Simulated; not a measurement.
# Run report: EuO2, single-point calculation

System: EuO2 (3 atoms in the cell).
Method: DFT PBE+U, scalar-relativistic, plane waves, PAW, Ueff = 6 eV on Eu f, spin-polarised.

The structure was built on a prototype by a generator; it need not be a known phase. It belongs to a series of runs on one base structure; here: carried from the relaxation. Figures and captions count atoms from 1; the log counts them from 0 in places.

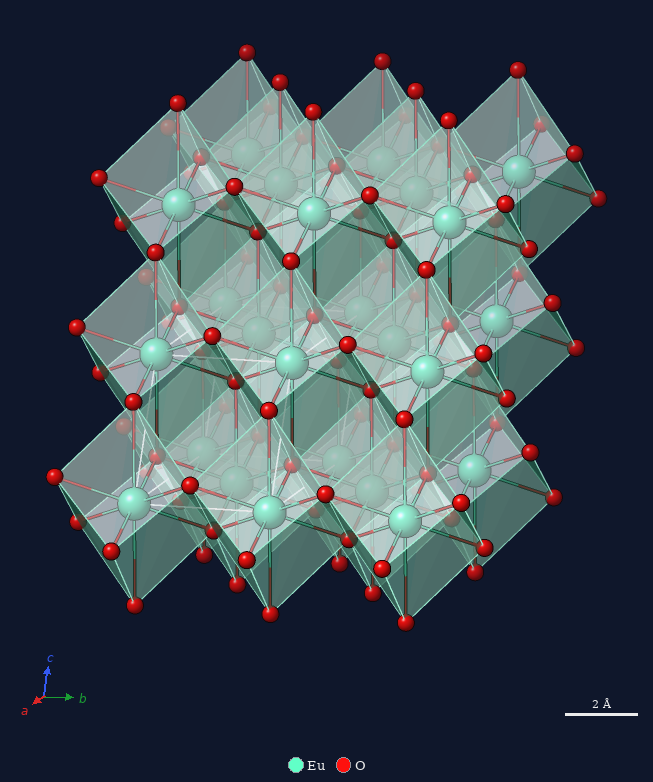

The structure as given in the input (polyhedral view of the cell 2 times as large as that of the calculation, set on its symmetry axes, repeated 1 × 2 × 2, seen slightly off an axis; polyhedra are completed across the faces of the cell). An atom can appear more than once, as a periodic image.

Input file
```yaml
crystal:
  lattice:
    - [3.9485368074, 0.0, 0.0]
    - [-1.9742684037, 3.3313866854, 0.7152939542]
    - [0.0, 1.3324292802, 4.186160061]
  atoms:
    - { symbol: Eu, position: [0.0, 0.0, 0.0], spin: 6.51 }
    - { symbol: O, position: [0.2563649415, 0.512729883, 0.2327614918] }
    - { symbol: O, position: [0.7436350585, 0.487270117, 0.7672385082] }
basis:
  ecutwfc: 420
  ecutrho_ratio: 4
kpoints:
  mp_grid: { grid: [6, 6, 4] }
hamiltonian:
  xc: pbe
  hubbard: { sites: [{ species: Eu, l: f, u_eff: 6.0 }] }
scf:
  occupations: { method: gaussian, width: 0.05 }
  lower_state_search: "off"
output:
  forces: true
  stress: true
  eigenvalues: true
  populations: true
  hubbard: { sites: [{ species: Eu, l: f }] }
magnetization:
  spin_polarized: true
checkpoint:
  read: start.run
  write: ck
  compress: false
  write_wavefunctions: false
  write_every: 100000
```

Command:
```bash
dft run input.yaml --threads 2 --pin off --max-ram 2662MiB --backend cpu --events-out ev --progress --plain --runs-dir out
```

Log
```
Warning: checkpoint.read: spin seed differs: saved 162368a457b2…, current 38d02276e146…; the loaded state replaces the seed-built initial guess (but the starting_ns of a DFT+U solve that opens without the state's occupation matrices), so the run may converge into the producing seed's basin, or, where the symmetry group that follows from this deck's starting moments and starting_ns does not hold the saved magnetisation, lose that magnetisation at its first build. Where atoms have moved since the state was saved, this difference can also decide whether moments are moved with them. A self-consistent run of this deck without the state starts from its starting moments and, under a DFT+U term, its starting_ns
Eu: projections on atomic orbitals take those of the free atom [Kr 4d10] 4f7 5s2 5p6 5d0 6s2, of charge +0.00 (hamiltonian.pseudopotentials.projection_atoms); the dataset's partial waves leave at most 1.0e-3 of an orbital's norm unspanned inside its sphere
O: projections on atomic orbitals take those of the free atom [He] 2s2 2p4, of charge +0.00 (hamiltonian.pseudopotentials.projection_atoms); the dataset's partial waves leave at most 1.9e-8 of an orbital's norm unspanned inside its sphere
Engine: dft, aarch64-unknown-linux-gnu
Pseudopotentials: kind: paw
Pseudopotential: Eu, paw, valence charge 17, recommended cutoff 420 eV (normal), Eu.paw
Pseudopotential: O, paw, valence charge 6, recommended cutoff 420 eV (normal), O.paw
Functional definition: PBE
  parameter kappa = 0.804
  parameter beta = 0.06672455060314922
  exchange = pbe_x(kappa = kappa, mu = beta*pi^2/3)
  correlation = pbe_c(beta = beta)
scf.n_extra_bands: the run solves 26 bands and not the automatic 22, as the state that it takes up was solved on those
Crystal: 3 atoms, lattice volume = 51.302 Å³
Basis set: ecut = 420 eV, 1007 PW (Γ), exchange–correlation on 54×54×60 points (8 copies of the dense FFT grid, shifted against one another)
Bands: 26, of which v1, the nominal top of the filled ones, is band 15 counted from 1 (14 counted from 0)
Symmetry: 4 space group operations
k-points: 47 of 144
Non-local potential: Eu, projectors of the file, l = 0: 3, l = 1: 2, l = 2: 2, l = 3: 3
Non-local potential: O, projectors of the file, l = 0: 2, l = 1: 2, l = 2: 1
PAW form: soft (Blöchl's): semilocal exchange-correlation on the pseudo side does not see the compensation charge
PAW one-centre angular grid: Eu, 590 points (default); XC on 64 Gauss nodes
PAW one-centre angular grid: O, 110 points (default); XC on 64 Gauss nodes
Initial density: read from a saved state, or passed on in memory by an earlier SCF of this step, an earlier step, the calling program or the single point that the run made first
Stability of the state it starts from, as read at its close in the collinear treatment: not read negative (Ritz values of 1 − χ₀K, real part plus size of imaginary part, from -0.31 to 0.0055, by its mixing steps under the symmetry group of the SCF that read it); nothing settles its magnetic order
Starting moments: Σ|m| = 6.51 μB on 1 of 3 sites; this step starts from the density that it was given
Initial wavefunctions: pseudopotential atomic-orbital guess
Functional: x = pbe(κ = 0.804, μ = 0.2195149727645171), c = pbe(β = 0.06672455060314922)
iter 1 solved again at ethr=3.29e-8 eV; its pass at ethr=3.10e-3 eV (dr2=9.53e-6 eV) is discarded
SCF iter   1: F=—  HF=-9901.552605 eV  |F-HF|=—  |Δ(HF+E_count)|=         —  Δρ=2.08e-4 (↑2.08e-4 ↓5.62e-6)  dr2=8.80e-6  dr2_m=5.04e-6  M=5.000 μB ∫|m|=7.209 μB  β_m=0.30  ethr=3.29e-8  ⟨swp⟩=3.4  Hψ=18356  notcnv=0
preconditioner: auto → Kerker (q_TF=auto, 2.481 Å⁻¹)  [metal: Δε(μ)=0.019 eV  Ē_g=14.929 eV  σ=0.050 eV  W_gap=0.21  n_scr=14 (ndim 8)  ℏωp=26.9 eV  f_vac=0.097  D(μ)=2.34/eV (n_scr^D=18)]
spin=Collinear: Kerker preconditioning applied to the charge; magnetization (m = ρ↑ − ρ↓) channel mixes plain (no charge-response kernel on spin).
SCF iter   2: F=—  HF=-9901.552607 eV  |F-HF|=—  |Δ(HF+E_count)|=   2.10e-6  Δρ=1.57e-4 (↑1.57e-4 ↓8.70e-6)  dr2=5.27e-6  dr2_m=2.98e-6  M=5.000 μB ∫|m|=7.209 μB  β_m=0.65  ethr=3.03e-8  ⟨swp⟩=1.0  Hψ=2444  notcnv=0
SCF iter   3: F=—  HF=-9901.552611 eV  |F-HF|=—  |Δ(HF+E_count)|=   3.48e-6  Δρ=4.15e-5 (↑4.15e-5 ↓1.42e-5)  dr2=1.10e-6  dr2_m=2.00e-7  M=5.000 μB ∫|m|=7.210 μB  β_m=0.59  ethr=1.82e-8  ⟨swp⟩=2.2  Hψ=3465  notcnv=0
SCF iter   4: F=—  HF=-9901.552611 eV  |F-HF|=—  |Δ(HF+E_count)|=   3.28e-8  Δρ=1.01e-5 (↑9.67e-6 ↓1.01e-5)  dr2=1.89e-7  dr2_m=9.48e-9  M=5.000 μB ∫|m|=7.210 μB  β_m=0.79  ethr=3.79e-9  ⟨swp⟩=2.2  Hψ=3512  notcnv=0
SCF iter   5: F=-9901.552611 eV  HF=-9901.552611 eV  |F-HF|=3.35e-8  |Δ(HF+E_count)|=   1.70e-7  Δρ=4.21e-6 (↑4.21e-6 ↓3.16e-6)  dr2=2.43e-8  dr2_m=1.94e-9  M=5.000 μB ∫|m|=7.210 μB  ethr=3.45e-10  ⟨swp⟩=5.0  Hψ=9335  notcnv=0
SCF 1 converged in 5 iterations: F = -9901.552611 eV  dr2 = 2.43e-8
  greatest PAW one-centre occupation: 0.999 electrons in one spin orbital (limit 2), on the Eu atom at site 0 (counted from 0), in its partial waves of l = 0
SCF converged after 5 iterations
Magnetization: 5.0000 μB (17.0000 up, 12.0000 down)
Absolute magnetization: 7.2096 μB (∫|ρ↑−ρ↓|, with the PAW one-centre terms)
Spin contamination: 0.9962 ħ² per cell (⟨S²⟩ above its minimum at these occupations)
Per-site moments (μB) at R_I (Å): [(5.920078661703741, 0.9995718358238042), (-0.5383978211657303, 0.9995718358238042), (-0.5383978211657297, 0.9995718358238042)]
Free energy (F): -9901.552611 eV
Harris-Foulkes:  -9901.552611 eV  (|F-HF|=3.35e-8)
Internal energy: -9901.549682 eV  (E = F + TS)
E sigma→0 (E₀):  -9901.551146 eV
Entropy (-TS):   -0.002929 eV (-0.976 meV/atom)
Fermi energy:    7.178646 eV
--- Per-component energies (eV) ---
  E_band       = -92.255570
  E_kinetic    = 710.602608
  E_local      = -2623.639526  (includes V_loc(G=0)·N_el)
  E_nonlocal   = 522.701787
  E_hartree    = 987.247075
  E_xc         = -332.638729
  E_vxc        = -400.735211  (∫ρ·V_xc dr)
  E_hubbard    = 0.470877  (on-site DFT+U / exact-exchange correction)
  E_vhub       = -17.286258  (the Hubbard potential's part of the band-sum identity)
  E_paw        = -6677.980433  (= ΣΔE_a)
  E_vpaw       = -258.401952  (= ΣTr[D̂ρ^β])
  E_aug_tail   = 0.004733  (compensation charges beyond the density's cutoff)
  E_ewald      = -2488.318074
  E_smearing   = -0.002929  (= −TS)
  E_closure    = -0.000000  (closes the sum)
  Σ components = -9901.552611   (vs F -9901.552611, Δ=0.00e0)
--- Forces (eV/Å), atoms counted from 1 ---
  atom   1  Eu     0.00000000     0.00000000    -0.00000000
  atom   2  O      0.00000000    -0.02048723    -0.00450979
  atom   3  O     -0.00000000     0.02048723     0.00450979
  max |Σ_I F_I| component: 9.27e-30 eV/Å
--- Stress (GPa, compression-positive) ---
      -11.578040       0.000000       0.000000
        0.000000     -11.553449      -0.077224
        0.000000      -0.076996     -12.025546
  P = ⅓ Tr σ = -11.7190 GPa (-117.190 kbar)
--- Band table (eV; the first three rows and the last of 94) ---
  k-point 0 ↑: bands = ["-34.0892", "-12.4853", "-12.2475", "-12.2396", "-8.6634", "-7.5944", "1.9492", "2.0332", "2.0623", "2.3456", "2.4374", "2.5889", "4.6283", "4.6301", "4.7328", "6.9159", "7.4886", "7.6612", "8.4950", "12.0027", "12.4807", "12.5461", "15.4290", "16.7536", "16.8808", "18.8831"]
  k-point 1 ↑: bands = ["-34.0865", "-12.6223", "-12.2550", "-12.2457", "-8.4793", "-7.6247", "1.9477", "2.0299", "2.0571", "2.3523", "2.4352", "2.4994", "4.7930", "4.8143", "5.3435", "6.7852", "7.0322", "7.2692", "8.4449", "12.6584", "12.6720", "13.4007", "14.3990", "16.5322", "16.6631", "17.9626"]
  k-point 2 ↑: bands = ["-34.0838", "-12.7483", "-12.2624", "-12.2518", "-8.3280", "-7.6306", "1.9430", "2.0273", "2.0569", "2.3624", "2.4343", "2.4432", "4.9553", "5.0076", "6.2213", "6.2986", "6.6727", "7.0685", "8.4102", "12.7226", "12.7847", "13.4400", "15.4901", "16.3794", "16.3919", "16.6514"]
  k-point 46 ↓: bands = ["-31.3828", "-11.5318", "-10.7545", "-10.4652", "-8.5443", "-7.7498", "4.2557", "5.0352", "5.1764", "5.9824", "6.2593", "6.3514", "11.7534", "12.6462", "12.7119", "12.7661", "12.8508", "12.8886", "12.9035", "13.0568", "13.9769", "14.2884", "15.7219", "16.2641", "17.7929", "20.1019"]
Occupation matrices written to [file]
--- Löwdin populations: 3 sites ---
  site symbol       q [e]    m [muB]
     0     Eu     15.9372     6.1062
     1      O      6.4807    -0.5774
     2      O      6.4807    -0.5774
  spilling = 0.003498 (of n_electrons = 29.000000)
--- Occupation matrices: 1 shell (run DFT+U table (all-electron-ortho-atomic); ε = 9.39e-3) ---
  Eu0 f_4F: site group C2h (2/m)
  Eu0 f_4F up     Tr n = 6.0199  λ = 0.063 0.987 0.993 0.994 0.994 0.994 0.995  [z(x2-y2) 0.84 Bu(1.00) | 6× xz2 0.17 Au(0.50)]
  Eu0 f_4F dn     Tr n = 0.0561  λ = 0.003 0.004 0.004 0.006 0.008 0.010 0.020  [6× xz2 0.17 Au(0.50) | y(3x2-y2) 0.61 Bu(1.00)]
  Tr n, λ and their labels are of the run-group-symmetrised matrices; stabiliser: 4 of 8 elements of G0×{1,Θ} (closed), max defect 3.8e-15 at τ = 2.0e-3
```

File populations.tsv
```
# site	symbol	l	j	q_up	q_dn
# orbitals = lowdin
# n_electrons = 29.000000
# spilling = 0.003498
# projection_atom_Eu: [Kr 4d10] 4f7 5s2 5p6 5d0 6s2
# projection_atom_O: [He] 2s2 2p4
0	Eu	0_5S	-	0.965637	0.968475
0	Eu	0_6S	-	0.178553	0.154079
0	Eu	1_5P	-	2.981063	2.987224
0	Eu	2_5D	-	0.866902	0.732614
0	Eu	3_4F	-	6.029529	0.073125
1	O	0_2S	-	0.871424	0.876351
1	O	1_2P	-	2.080231	2.652676
2	O	0_2S	-	0.871424	0.876351
2	O	1_2P	-	2.080231	2.652676
```

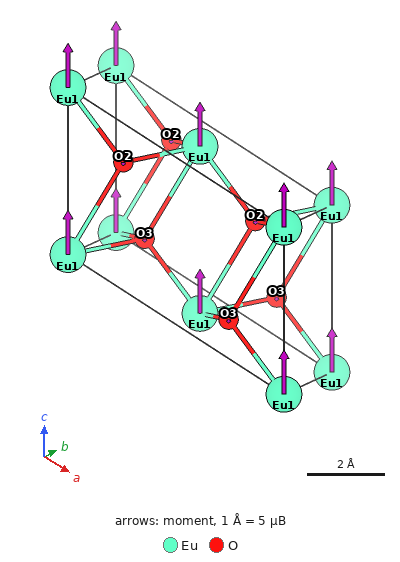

Magnetic moments of the sites as pink arrows (ball-and-stick view of the cell 2 times as large as that of the calculation, set on its symmetry axes, seen slightly off an axis; atoms are numbered from 1 in the order of the input); small moments hardly show. The run is collinear, so the axis drawn is arbitrary. Site moments: Eu1 (5.92 μB); O2, O3 (−0.54 μB). They are counted near the atoms and needn't add up to the moment of the cell.

Summary

```csv
quantity,value
outcome,converged
space group (tolerance 0.01 Å),C2/m (12)
electrons treated,29
free energy,−9901.5526 eV
Fermi energy,7.179 eV
gap on the k-point mesh,none (metallic)
net moment of the cell,5.00 μB
integrated absolute moment,7.21 μB
pressure,−11.72 GPa
largest force (length of the vector),0.021 eV/Å
hardware,"2 threads of Arm Neoverse V2, 24 GiB of memory available, shared host"
wall time,4.5 s (CPU time 8.4 s)
peak memory,0.43 GiB
```

Remarks

The program warns: the state was not tested for a lower one. DFT+U on an f shell has many self-consistent states, and spin–orbit coupling is left out here. The cell is under a tension of 11.7 GPa at this level, so it is not at its equilibrium volume.
